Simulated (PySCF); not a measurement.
# What a change does: excited-state calculation on C₂H₅BrOSi

System: C₂H₅BrOSi.
Method of run 1: TDDFT PBE0/6-31G*, vertical, gas phase, core orbitals frozen in the response (PySCF 2.14.0).

The geometry comes from this level: PBE0-D3(BJ)/def2-SVP. Text and figures count atoms from 1; the logs count them from 0 in places.

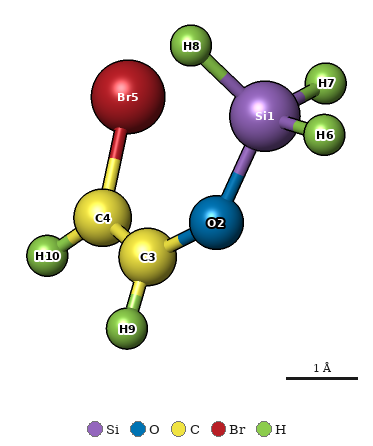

Figure 1. The input geometry (ball-and-stick view, seen at a tilt; atoms are numbered from 1 in the order of the input).

**The input, run 1**
```
{"job": {"kind": "uv", "xc": "PBE0", "basis": "6-31G*"}, "charge": 0, "multiplicity": 1}
Si     1.606899    -0.440469    -0.207444
O      0.013176    -0.986510    -0.110767
C     -1.183637    -0.467003     0.148680
C     -1.576563     0.811773     0.168279
Br    -0.456037     2.273001    -0.199074
H      2.391005    -1.705210    -0.244738
H      1.854295     0.332355    -1.454392
H      1.974090     0.346158     1.002502
H     -1.940808    -1.230474     0.365101
H     -2.608230     1.075589     0.397495
```

The first line tells a small driver script what to run in PySCF; the rest is the geometry in Å.

Launched with:
```bash
OMP_NUM_THREADS=1 python <driver script> task.json out
```

Hardware: 1 CPU thread, shared host.

**Output (run 1)**
```
coarse grid: 41648 points
cycle   1  E = -3017.0959897526  dE = -5.228e-01  |g| = 5.521e-01  |ddm| = 3.035e+00
cycle   2  E = -3017.0000951178  dE =  9.589e-02  |g| = 8.906e-01  |ddm| = 1.127e+00
cycle   3  E = -3017.1506769048  dE = -1.506e-01  |g| = 1.088e-01  |ddm| = 8.129e-01
cycle   4  E = -3017.1529582324  dE = -2.281e-03  |g| = 5.662e-02  |ddm| = 1.512e-01
cycle   5  E = -3017.1537641889  dE = -8.060e-04  |g| = 8.344e-03  |ddm| = 5.310e-02
cycle   6  E = -3017.1537827049  dE = -1.852e-05  |g| = 1.727e-03  |ddm| = 1.122e-02
cycle   7  E = -3017.1537833362  dE = -6.313e-07  |g| = 2.882e-04  |ddm| = 1.816e-03
final grid: 85488 points
cycle   8  E = -3017.1537839065  dE = -4.647e-09  |g| = 3.050e-04  |ddm| = 8.537e-04
cycle   9  E = -3017.1537838813  dE =  2.523e-08  |g| = 4.266e-04  |ddm| = 8.260e-04
cycle  10  E = -3017.1537839319  dE = -5.055e-08  |g| = 6.563e-05  |ddm| = 4.868e-04
cycle  11  E = -3017.1537839327  dE = -8.472e-10  |g| = 1.584e-05  |ddm| = 6.467e-05
converged SCF energy = -3017.1537839327

Static polarisability (au): isotropic 59.139, principal 38.719 62.321 76.377

Singlet excitations
state   eV       nm        f      main configurations
  1   5.4319    228.3   0.00048   H->L+1 0.48, H->L 0.34, H->L+2 0.17
  2   5.8226    212.9   0.00175   H->L 0.52, H->L+1 0.46
  3   6.5235    190.1   0.21290   H->L+2 0.76, H->L 0.12
  4   7.0813    175.1   0.00036   H-1->L+1 0.48, H-1->L 0.41
  5   7.2995    169.9   0.00257   H-1->L+2 0.82, H-1->L 0.16
  6   7.5352    164.5   0.05257   H-1->L+1 0.45, H-1->L 0.36, H-1->L+2 0.08
  7   7.9193    156.6   0.00405   H->L+3 0.78, H->L+5 0.15
  8   8.0140    154.7   0.00081   H-2->L+1 0.21, H-2->L 0.19, H->L+5 0.17
  9   8.0695    153.6   0.00274   H-2->L 0.23, H->L+5 0.20, H-2->L+2 0.18
 10   8.1649    151.9   0.00250   H->L+4 0.31, H->L+5 0.18, H-2->L+1 0.18

Triplet excitations (Tamm-Dancoff, eV): 4.1228 4.8432 5.6851 6.3100
```

The input of run 2 differs as follows (lines with − go, lines with + come):
```diff
-"basis": "6-31G*"
+"basis": "def2-SVP"
```

What does this change do to the results?

The total energy of run 2 is 115.1 kcal/mol higher, which measures the change of settings and not a stability. The HOMO goes from −6.57 to −6.68 eV. The LUMO goes from 0.41 to 0.28 eV. The dipole moment goes from 0.83 to 0.65 D. The lowest excitation goes from 5.43 to 5.63 eV. The strongest computed line goes from 6.52 to 6.36 eV (the strongest in each run, whichever transition that is). The number of SCF iterations is the same. The basis functions go from 102 to 117.

**Output (run 2)**
```
coarse grid: 41648 points
cycle   1  E = -3016.9144427697  dE = -5.734e-01  |g| = 5.466e-01  |ddm| = 3.247e+00
cycle   2  E = -3016.8182602012  dE =  9.618e-02  |g| = 8.867e-01  |ddm| = 1.232e+00
cycle   3  E = -3016.9672407515  dE = -1.490e-01  |g| = 1.086e-01  |ddm| = 8.951e-01
cycle   4  E = -3016.9694975523  dE = -2.257e-03  |g| = 5.637e-02  |ddm| = 1.571e-01
cycle   5  E = -3016.9703011836  dE = -8.036e-04  |g| = 8.356e-03  |ddm| = 5.585e-02
cycle   6  E = -3016.9703196555  dE = -1.847e-05  |g| = 1.520e-03  |ddm| = 1.123e-02
cycle   7  E = -3016.9703202407  dE = -5.852e-07  |g| = 2.205e-04  |ddm| = 2.038e-03
final grid: 85488 points
cycle   8  E = -3016.9703262339  dE = -1.274e-08  |g| = 2.063e-04  |ddm| = 8.360e-04
cycle   9  E = -3016.9703262216  dE =  1.232e-08  |g| = 2.951e-04  |ddm| = 5.325e-04
cycle  10  E = -3016.9703262425  dE = -2.093e-08  |g| = 5.994e-05  |ddm| = 3.398e-04
cycle  11  E = -3016.9703262433  dE = -7.440e-10  |g| = 8.522e-06  |ddm| = 5.286e-05
converged SCF energy = -3016.9703262433

Static polarisability (au): isotropic 61.999, principal 42.714 64.696 78.585

Singlet excitations
state   eV       nm        f      main configurations
  1   5.6305    220.2   0.00174   H->L+1 0.72, H->L+2 0.23
  2   6.1112    202.9   0.00354   H->L+2 0.75, H->L+1 0.19
  3   6.3640    194.8   0.18603   H->L 0.85
  4   7.0702    175.4   0.00132   H-1->L 0.97
  5   7.2307    171.5   0.00010   H-1->L+1 0.77, H-1->L+2 0.19
  6   7.4848    165.6   0.00011   H->L+4 0.52, H->L+3 0.44
  7   7.6863    161.3   0.00633   H->L+3 0.54, H->L+4 0.44
  8   7.7400    160.2   0.07227   H-1->L+2 0.69, H-1->L+1 0.18
  9   7.9305    156.3   0.00447   H-2->L 0.64, H-3->L 0.24
 10   8.2048    151.1   0.00099   H-2->L+1 0.35, H-3->L+1 0.24, H-2->L+2 0.14

Triplet excitations (Tamm-Dancoff, eV): 4.0830 5.0211 5.9600 6.3995
```

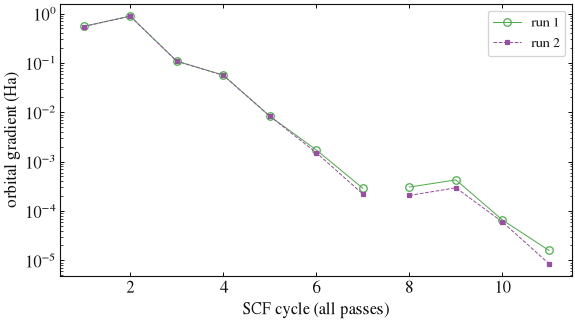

Figure 2. Convergence of the two runs: orbital gradient against the SCF cycle. A break in a curve parts two SCF passes (coarse and final grid). Run 1 takes 11 cycles in all, and run 2 takes 11.

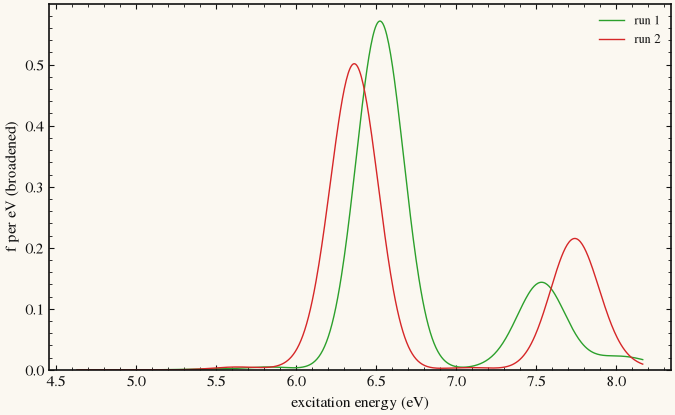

Figure 3. Absorption of the two runs from their computed states, each broadened by a Gaussian of 0.35 eV full width; the range ends where the shorter list of states ends.

**The two runs side by side**

| quantity | run 1 | run 2 |
| --- | --- | --- |
| outcome | converged | converged |
| total energy (hartree) | −3017.153784 | −3016.970326 |
| HOMO (eV) | −6.57 | −6.68 |
| LUMO (eV) | 0.41 | 0.28 |
| dipole moment (D) | 0.83 | 0.65 |
| lowest excitation (eV) | 5.43 | 5.63 |
| SCF iterations | 11 | 11 |
| strongest computed line (eV) | 6.52 | 6.36 |
| basis functions | 102 | 117 |
| wall time (shared host) | 14 s | 15 s |

For both runs: Spin–orbit coupling is left out, which matters for the heavy atoms.

Hardware used for the timed runs behind this: one thread of Intel Xeon Platinum 8259CL. The machines were shared with other jobs.
